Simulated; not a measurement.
# Lattice dynamics of SbAs (model cell, started as zinc blende), part 2 of 2

Aim: the vibrations of SbAs (model cell, started as zinc blende), their spectra, and whether the structure is stable.

DFT PBEsol, scalar-relativistic, plane waves, PAW.

So far. Step 4 (Relaxing to small forces for the phonons): The forces vanish by symmetry and the pressure is 0.000 GPa, within the tolerances set. The cell now holds 33.19 Å³/atom. The relaxed cell has a = 6.428 Å (conventional setting).

The structure was built from a prototype and need not be the compound's stable phase.

### 5. Zone-centre response

The zone centre comes first: it holds the modes that light can see, as far as symmetry allows. No field response is asked, since the mesh shows no gap.

The input, input.yaml:

```yaml
crystal:
  lattice:
    - [0.0, 3.2138340659, 3.2138340659]
    - [3.2138340659, 0.0, 3.2138340659]
    - [3.2138340659, 3.2138340659, 0.0]
  atoms:
    - { symbol: Sb, position: [0.0, 0.0, 0.0] }
    - { symbol: As, position: [0.25, 0.25, 0.25] }
kpoints:
  mp_grid: { grid: [12, 12, 12] }
hamiltonian:
  xc: pbesol
scf:
  occupations: { method: methfessel_paxton, width: 0.2 }
output:
  eigenvalues: true
phonons:
  method: dfpt
```

The run is started by

```
dft run input.yaml --threads 4 --pin off --max-ram 7168MiB --backend cpu --events-out ev --progress --plain --runs-dir out
```

Numbers of over 12 decimals in the logs are rounded to 6 here.

Log:

```text
zone centre: on kpoints.mp_grid the ground state, and the responses unless they are solved on pairs of k-points, stand on 163 of the mesh's 1728 k-points, reduced under 8 symmetry operations, with k and −k counted as one. Each operation leaves every solved displacement unchanged or reverses it
[...]
Crystal: 2 atoms, lattice volume = 66.390 Å³
Basis set: ecut = 420 eV, 1291 PW (Γ), exchange–correlation on 64×64×64 points (8 copies of the dense FFT grid, shifted against one another)
Bands: 19, of which v1, the nominal top of the filled ones, is band 15 counted from 1 (14 counted from 0)
Symmetry: 24 space group operations
k-points: 163 of 1728 (irreducible under 8 space group operations, time reversal used)
[...]
SCF iter   1: F=—  HF=-11220.374723 eV  |F-HF|=—  |Δ(HF+E_count)|=         —  Δρ=2.06e-3  dr2=3.73e-3  ethr=1.77e-3  ⟨swp⟩=5.3  Hψ=14729  notcnv=0
[...]
SCF iter  11: F=-11220.372850 eV  HF=-11220.372850 eV  |F-HF|=1.82e-12  |Δ(HF+E_count)|=  2.55e-11  S|Δr|=    0.00e0  Δρ=5.31e-8  dr2=4.46e-12  ethr=1.00e-12  ⟨swp⟩=5.7  Hψ=12153  notcnv=0
SCF 1 converged in 11 iterations: F = -11220.372850 eV  dr2 = 4.46e-12
[...]
DFPT response loops at Γ: preconditioner auto → Kerker (q_TF=auto, 2.390 Å⁻¹) (partly filled bands, converged f_vac=0.104); β = 1.00, the filter's whole step (`scf.mixing.beta` (0.50) is not read by the response loops under this deck's `scf.mixing.preconditioner`; to damp them name `kerker` or `kerker_dos`, under which they read `scf.mixing.beta`, and type it under 1.00, their step now; both keys bind the ground state too); Broyden in place of MSR1
SCF converged after 11 iterations
[...]
Free energy (F): -11220.372850 eV
[...]
Internal energy: -11220.374364 eV  (E = F + TS)
E sigma→0 (E₀):  -11220.373229 eV
Entropy (-TS):   0.001514 eV (0.757 meV/atom)
Fermi energy:    6.865270 eV
[...]
--- Band table (eV; the first three rows and the last of 163) ---
  k-point 0: bands = [... 11 lower, 1.4607, 4.9267, 4.9267, 4.9267, 7.5660, 7.5660, 7.5660, 11.2326]
  k-point 1: bands = [... 11 lower, 1.1930, 4.8392, 4.8392, 4.9665, 7.6830, 7.6931, 7.6931, 11.5370]
  k-point 2: bands = [... 11 lower, 0.5469, 4.6338, 4.6338, 4.9441, 7.9947, 7.9947, 8.1350, 12.2410]
  k-point 162: bands = [... 11 lower, -2.6560, 2.6533, 2.6742, 7.8304, 7.9965, 9.3453, 10.1181, 13.1740]
--- Phonons (Γ-DFPT): 2 representative perturbations + reference, on 163 of 1728 k-points (Σ response iterations 6) ---
  k mesh reduced under 8 symmetry operations, with k and −k counted as one. Each operation leaves every solved displacement unchanged or reverses it
  ASR residual: 1.164e-5 → 0.000e0 eV/Å²; symmetrization residual: 8.096e-6 eV/Å²
  ASR residual per site (eV/Å²): 1.16e-5 1.94e-6
  Γ frequencies (cm⁻¹): 0.00 0.00 0.00 174.65 174.65 174.65
  non-analytic LO–TO correction: not included (Born effective charges unavailable; polar crystals: no LO–TO splitting at Γ)
```

Elapsed: 15 s, on 4 threads of Arm Neoverse V2, shared host; peak memory 0.89 GiB; 56 s of CPU time.

In the SCF lines HF is the Harris–Foulkes energy and dr2 the Hartree energy of the density residual, in eV; the loop may stop once dr2 is under the threshold and the program's other checks hold. Hψ counts applications of the Hamiltonian.

This step gave:

| Quantity | Value |
| --- | --- |
| sum-rule residual before enforcement | 1.16e-5 eV/Å² |
| point group | -43m |
| highest optical mode at the zone centre (no LO-TO term) | 174.7 cm⁻¹ |
| lowest optical zone-centre mode | 174.7 cm⁻¹ |

Patterns of degenerate modes are one choice out of their space. The modes at Γ (shares of kinetic energy by element, %):

```csv
mode,frequency (cm⁻¹),symmetry,Sb %,As %
1,0.0,acoustic,62,38
2,0.0,acoustic,62,38
3,0.0,acoustic,62,38
4,174.7,T2,38,62
5,174.7,T2,38,62
6,174.7,T2,38,62
```

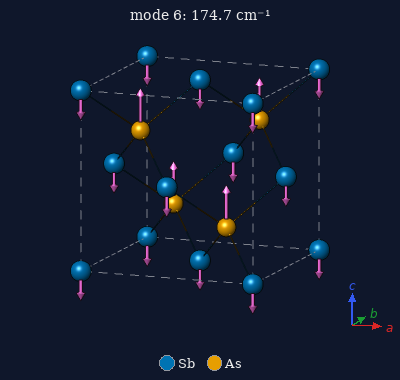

Displacement patterns of mode 6 at Γ; arrows are exaggerated. Bonds to atoms that aren't drawn are left out. Some periodic images of atoms are drawn too.

Before it was imposed, the acoustic sum rule was missed by 1.2e-5 eV/Å². Small misses are needed for a sound result but don't prove that mesh and cutoff are converged. The lowest optical mode is real, 175 cm⁻¹.

### 6. Phonons on a q mesh

Stability and thermal properties need the whole zone. Linear response on a 4×4×4 q mesh gives force constants as far as a supercell of that size would.

input.yaml: that of step 5 with these lines changed.

```diff
@@ -18 +18,8 @@
   method: dfpt
+  qmesh: [4, 4, 4]
+  temperatures: { t_max: 1000, t_step: 50 }
+  qpath:
+    path:
+      - [[0.0, 0.0, 0.0], [-0.5, -0.5, 0.0], [-0.375, -0.375, 0.25]]
+      - [[-0.375, 0.0, 0.375], [0.0, 0.0, 0.0], [0.0, 0.0, 0.5], [-0.5, -0.25, 0.25], [-0.5, -0.5, 0.0]]
+    npoints: 10
```

Log:

```text
Warning: phonons: the dynamical matrix that this run interpolates holds no multipole term above the dipole-dipole one, and a site of this crystal is no centre of inversion, so its interpolated transverse optical and acoustic branches and sound speeds can stay off near Gamma, and the density of states and the thermodynamics with them. What a run solves at a wave vector of phonons.qpoints, Gamma apart, where the deck admits one, is free of this, and under fd what a larger phonons.supercell samples
[...]
Crystal: 2 atoms, lattice volume = 66.390 Å³
Basis set: ecut = 420 eV, 1291 PW (Γ), exchange–correlation on 64×64×64 points (8 copies of the dense FFT grid, shifted against one another)
Bands: 19, of which v1, the nominal top of the filled ones, is band 15 counted from 1 (14 counted from 0)
Symmetry: 24 space group operations
k-points: 72 of 1728 (time reversal used)
[...]
SCF iter   1: F=—  HF=-11220.374746 eV  |F-HF|=—  |Δ(HF+E_count)|=         —  Δρ=2.06e-3  dr2=3.73e-3  ethr=1.77e-3  ⟨swp⟩=5.3  Hψ=6481  notcnv=0
[...]
SCF iter  11: F=-11220.372850 eV  HF=-11220.372850 eV  |F-HF|=3.64e-12  |Δ(HF+E_count)|=  2.73e-11  S|Δr|=    0.00e0  Δρ=5.27e-8  dr2=4.36e-12  ethr=1.00e-12  ⟨swp⟩=5.7  Hψ=5361  notcnv=0
SCF 1 converged in 11 iterations: F = -11220.372850 eV  dr2 = 4.36e-12
[...]
SCF iter   4: F=-11220.372850 eV  HF=-11220.372850 eV  |F-HF|=1.82e-12  |Δ(HF+E_count)|=  1.09e-11  S|Δr|=    0.00e0  Δρ=1.84e-7  dr2=9.81e-12  ethr=1.00e-12  ⟨swp⟩=1.8  Hψ=3747  notcnv=0
SCF 2 converged in 4 iterations: F = -11220.372850 eV  dr2 = 9.81e-12
phonons: the bands overlap, so this run is a metal and interpolates without the dipole-dipole term. If the crystal is really an insulator or semiconductor, its LO-TO splitting is missing
NSCF: frozen V_eff on 72 k-points
WARN: eigensolver did not converge in 3 slots of this pass, the one above among them; of largest residual over every band (k=15): 1 band(s) unlocked (lowest unlocked band 18, counted from 0; max residual 8.54e-6 eV among the unlocked bands, 8.54e-6 eV over every band); of lowest unlocked band (k=15): band 18
[...]
DFPT response loops at q = (0, 0, 0) (fractional): preconditioner auto → Kerker (q_TF=auto, 2.390 Å⁻¹) (partly filled bands, converged f_vac=0.104); β = 1.00, the filter's whole step (`scf.mixing.beta` (0.50) is not read by the response loops under this deck's `scf.mixing.preconditioner`; to damp them name `kerker` or `kerker_dos`, under which they read `scf.mixing.beta`, and type it under 1.00, their step now; both keys bind the ground state too); Broyden in place of MSR1
[...]
SCF converged after 11 iterations
[...]
Free energy (F): -11220.372850 eV
[...]
Internal energy: -11220.374364 eV  (E = F + TS)
E sigma→0 (E₀):  -11220.373229 eV
Entropy (-TS):   0.001514 eV (0.757 meV/atom)
Fermi energy:    6.865270 eV
[...]
--- Band table (eV; the first three rows and the last of 72) ---
  k-point 0: bands = [... 11 lower, 1.4607, 4.9267, 4.9267, 4.9267, 7.5660, 7.5660, 7.5660, 11.2326]
  k-point 1: bands = [... 11 lower, 1.1930, 4.8392, 4.8392, 4.9665, 7.6830, 7.6931, 7.6931, 11.5370]
  k-point 2: bands = [... 11 lower, 0.5469, 4.6338, 4.6338, 4.9441, 7.9947, 7.9947, 8.1350, 12.2410]
  k-point 71: bands = [... 11 lower, -2.6560, 2.6533, 2.6742, 7.8304, 7.9965, 9.3453, 10.1181, 13.1740]
--- Phonons (Γ-DFPT): 2 representative perturbations + reference (Σ response iterations 6) ---
  ASR residual: 1.183e-5 → 0.000e0 eV/Å²; symmetrization residual: 8.296e-6 eV/Å²
  ASR residual per site (eV/Å²): 1.18e-5 2.32e-6
  Γ frequencies (cm⁻¹): 0.00 0.00 0.00 174.65 174.65 174.65
--- Phonons (arbitrary-q DFPT): 8 irreducible q on the 4×4×4 mesh ---
  q = [0.0000, 0.0000, 0.0000] (star 1, of the zone-centre solve; hermiticity 3.19e-6, symmetrization 2.79e-12): -0.00 -0.00 0.00 174.65 174.65 174.65
  q = [0.0000, 0.0000, 0.2500] (star 8, 2 solved perturbations on 936 of 1728 k-point pairs; hermiticity 7.26e-6, symmetrization 6.37e-12): -29.11 -29.11 36.53 151.91 157.94 157.94
[...]
q = [0.0000, 0.2500, 0.2500] (star 6, 4 solved perturbations in 1608 linear systems a pass and spin channel, the states on 510 of 1728 k-point pairs; hermiticity 1.00e-5, symmetrization 1.51e-12): -48.60 -48.60 59.94 138.44 138.44 145.46
[...]
sum rule: each row above includes the acoustic sum rule's correction from the zone centre's row sums; it moved no ω² by more than (0.16 cm⁻¹)²
  mesh force constants: q→R imaginary residual 1.91e-18; ASR residual 1.183e-5 → 0.000e0 eV/Å²; symmetrization residual 3.109e-15 eV/Å²
  interpolated dispersion: 62 rows × 6 modes
  density of states and harmonic sums: on the 20×20×20 q-mesh, interpolated from the force constants of a 4×4×4 supercell (no non-analytic term)
  largest difference from the sums on the solved wave vectors: F 3.53e-3 eV, S 4.86e-6 and C_V 1.33e-6 eV/K
  zero-point energy: 0.030094 eV/cell   skipped modes (ω ≤ 0): 513, of them read as no rigid motion or as one in doubt: 510 (2.000e0 modes/cell left out, lowest -51.20 cm⁻¹)   left out of the sums: 3.33e-1 of the cell's modes: C_V's classical limit lies that fraction below 3 k_B per atom; for a crystal, a wire or a layer, F and S can be off by more, and a phonons.interpolated_qmesh denser along its periods is the remedy for the sampling
```

Run time: 6.4 min. Hardware: 4 threads; peak memory 4.1 GiB.

This step gave:

```
sum-rule residual before enforcement                    : 1.18e-5 eV/Å²
lowest frequency on the path                            : -51.15 cm⁻¹
highest frequency on the path or at a solved wavevector : 174.7 cm⁻¹
lowest mode on the q mesh (acoustic modes at Γ apart)   : -49.33 cm⁻¹
```

Frequencies (cm⁻¹) solved at each irreducible wavevector; negative means imaginary. Frequencies by wavevector, by row:

| q in reciprocal lattice units | star | mode 1 | mode 2 | mode 3 | mode 4 | mode 5 | mode 6 |
| --- | --- | --- | --- | --- | --- | --- | --- |
| 0 0 0 | 1 | 0 | 0 | 0 | 174.7 | 174.7 | 174.7 |
| 0 0 0.25 | 8 | -29.1 | -29.1 | 36.5 | 151.9 | 157.9 | 157.9 |
| 0 0 -0.5 | 4 | -15.3 | -15.3 | 80.4 | 126.4 | 151.1 | 151.1 |
| 0 0.25 0.25 | 6 | -48.6 | -48.6 | 59.9 | 138.4 | 138.4 | 145.5 |
| 0 0.25 -0.5 | 24 | -40 | -32 | 93.5 | 120.7 | 128.8 | 136.1 |
| 0 0.25 -0.25 | 12 | -49.3 | -27.1 | 84.2 | 137.4 | 138.3 | 143.1 |
| 0 -0.5 -0.5 | 3 | -19 | -19 | 96.3 | 99.2 | 99.2 | 107.3 |
| 0.25 -0.5 -0.25 | 6 | -30.7 | -25.7 | 103.4 | 114.8 | 121 | 123.5 |

Interpolated from a 4×4×4 q mesh. Phonon branches along the path, in cm⁻¹:

```
    point  branch 1  branch 2  branch 3  branch 4  branch 5  branch 6
        Γ         0         0         0       175       175       175
        X       -19       -19        96        99        99       107
        U       -27       -20        95       117       120       127
jump to K       -27       -20        95       117       120       127
        Γ         0         0         0       175       175       175
        L       -15       -15        80       126       151       151
        W       -31       -26       103       115       121       124
        X       -19       -19        96        99        99       107
```

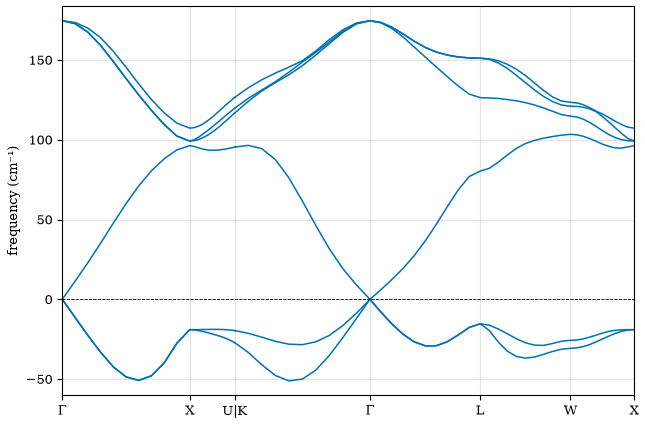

Phonon branches along the path.

The phonon density of states has structure finer than the step of the table below, so its rows give means over 10 cm⁻¹, whole bins alone (the curve runs from -51 to 175 cm⁻¹). Peaks (cm⁻¹: height): -29.0: 0.0965, 97.0: 0.0566, 125.0: 0.0864.

Tetrahedra on a 20×20×20 mesh, mean over bins of 2 cm-1. Interpolated from a 4×4×4 q mesh. Table of phonon density of states by wavenumber; means over each step:

```csv
wavenumber (cm⁻¹),phonon density of states (1/cm⁻¹/cell)
-40,0.0646
-30,0.0822
-20,0.0256
-10,6.6e-4
0,3.5e-5
10,4.0e-4
20,0.00134
30,0.00242
40,0.00358
50,0.00493
60,0.00670
70,0.00937
80,0.0147
90,0.0283
100,0.0307
110,0.0178
120,0.0578
130,0.0775
140,0.0690
150,0.0534
160,0.0165
170,0.00553
```

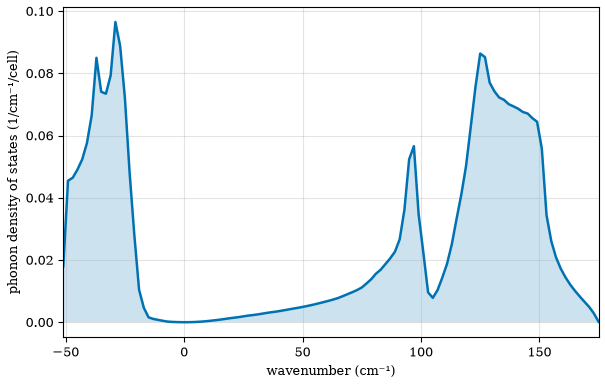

Phonon density of states, plotted against wavenumber.

The partial phonon density of states has structure finer than the step of the table below, so its rows give means over 20 cm⁻¹, whole bins alone (the curve runs from -61.3 to 190 cm⁻¹). Peaks (cm⁻¹: height): As -29.7: 0.0331, 125.1: 0.0535; Sb -28.1: 0.0504, 96.7: 0.0377, 131.4: 0.0284.

Phonopy on the run's constants, 15x15x15 mesh, Gaussian sigma 2.0 cm-1. Interpolated from a 4×4×4 q mesh. Partial phonon density of states against wavenumber; means over each step; values in 1/cm⁻¹/cell:

```
wavenumber (cm⁻¹)       As       Sb
              -40   0.0253   0.0366
              -20   0.0137   0.0210
                0   9.2e-5   1.5e-4
               20   5.4e-4   8.5e-4
               40  0.00134  0.00208
               60  0.00276  0.00453
               80  0.00480   0.0102
              100  0.00782   0.0197
              120   0.0370   0.0178
              140   0.0418   0.0266
              160   0.0129  0.00836
```

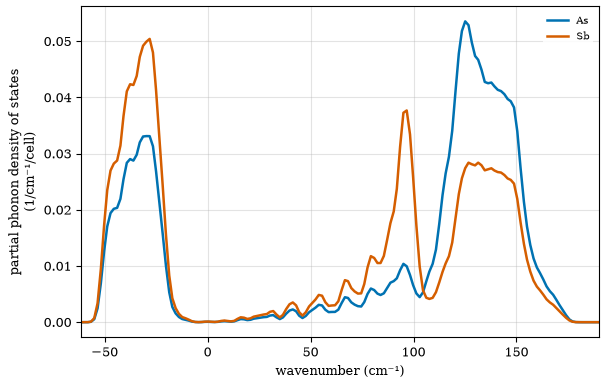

Partial phonon density of states against wavenumber.

Second derivatives of the energy by pair, one row for each kind of neighbour of each atom listed. Each entry sums the pair over the periodic images of the supercell that the q mesh stands for, and in a polar crystal it holds the long-range dipole part too. Force constants by pair, by row:

```csv
atom,neighbour,distance (Å),third of the trace (eV/Å²),along the pair's line (eV/Å²)
Sb1,itself,0,3.597,–
Sb1,As,2.783,-1.088,-2.623
Sb1,Sb,4.545,0.107,-0.0795
Sb1,As,5.33,-0.0389,-0.104
Sb1,Sb,6.428,-0.0682,-0.0505
Sb1,As,7.004,-0.0186,-0.0095
As2,itself,0,3.258,–
As2,Sb,2.783,-1.088,-2.623
As2,As,4.545,0.1228,0.0287
As2,Sb,5.33,-0.0389,-0.104
As2,As,6.428,-0.0848,-0.0845
As2,Sb,7.004,-0.0186,-0.0095
```

Symmetry leaves 8 wavevectors to solve. The lowest mode among them, the acoustic zeros apart, lies at q = (0, 0.25, -0.25) and is imaginary, 49.3i cm⁻¹, so the energy falls along it.

### 7. Isotope substitution

An isotope changes the mass and not the force constants, so no new electronic calculation is needed; the shifts show which modes move this element.

The same force constants with the mass of Sb changed from 121.760 to 122.904 u (phonopy, no LO-TO term). Both lists are sorted by frequency; levels can cross, so a row need not hold one and the same mode. Modes under 3 cm⁻¹ are left out. Isotope shifts, by row:

```
          q  rank  natural mass (cm⁻¹)  changed mass (cm⁻¹)
      0 0 0     4                174.7                174.3
      0 0 0     5                174.7                174.3
      0 0 0     6                174.7                174.3
   0 0 0.25     1               -29.11               -29.03
   0 0 0.25     2               -29.11               -29.03
   0 0 0.25     3                36.53                36.43
   0 0 0.25     4                151.9                151.6
   0 0 0.25     5                157.9                157.7
   0 0 0.25     6                157.9                157.7
   0 0 -0.5     1               -15.34                -15.3
   0 0 -0.5     2               -15.34                -15.3
   0 0 -0.5     3                80.43                80.17
   0 0 -0.5     4                126.4                126.2
   0 0 -0.5     5                151.1                150.9
   0 0 -0.5     6                151.1                150.9
0 0.25 0.25     1                -48.6               -48.47
0 0.25 0.25     2                -48.6               -48.47
0 0.25 0.25     3                59.94                59.76
0 0.25 0.25     4                138.4                138.2
0 0.25 0.25     5                138.4                138.2
0 0.25 0.25     6                145.5                145.2
```

A mode of this element alone would shift by -0.47 %. The highest zone-centre frequency without the field goes from 174.7 to 174.3 cm⁻¹ (-0.2 %). The product of the frequency ratios over all optical modes at Γ is 0.995; the product rule, (m/m′)^(3k/2) (M′/M)^(3/2) with k = 1 such atoms and M the mass of the cell, gives 0.995.

### 8. What came out

```
space group after relaxation (within 0.01 Å)            : F-43m
volume per atom                                         : 33.2 Å³
electronic character                                    : no gap on this mesh
highest optical mode at the zone centre (no LO-TO term) : 175 cm⁻¹
lowest optical zone-centre mode                         : 175 cm⁻¹
lowest mode on the q mesh (acoustic modes at Γ apart)   : -49.3 cm⁻¹
highest frequency on the path or at a solved wavevector : 175 cm⁻¹
imaginary modes on the 4×4×4 q mesh                     : yes
```

Modes are clearly imaginary (beyond 10i cm⁻¹) at 7 of the 8 irreducible wavevectors, most at q = (0, 0.25, -0.25) (49.3i cm⁻¹), so this structure is not a minimum of the energy. The optical modes at Γ form one degenerate level at 175 cm⁻¹. Where the functional closes the gap at Γ, the partly filled states at that one point of a Γ-centred mesh soften the zone-centre modes by up to a few per cent. With no gap, or one that is small against the smearing, the frequencies hang on the k mesh and the smearing, most of all near Kohn anomalies. Spin-orbit coupling is left out, which can matter for the heavy elements here. A phonon run warned that its eigensolver left some bands unconverged in a pass. The starting cell was built on a prototype and not taken from a measurement, so the phase need not exist. These are harmonic frequencies at zero temperature: anharmonic shifts, linewidths and thermal expansion are left out.

[Logs are printed without paths, hosts, clocks, repeated set-up lines and the standing remarks that a program may print on its own settings, such as how far it seeks lower states.]

[Hosts, paths, dates, database ids (printed as entryN), source tags and the programs' standing remarks are cut or masked in the printed files.]
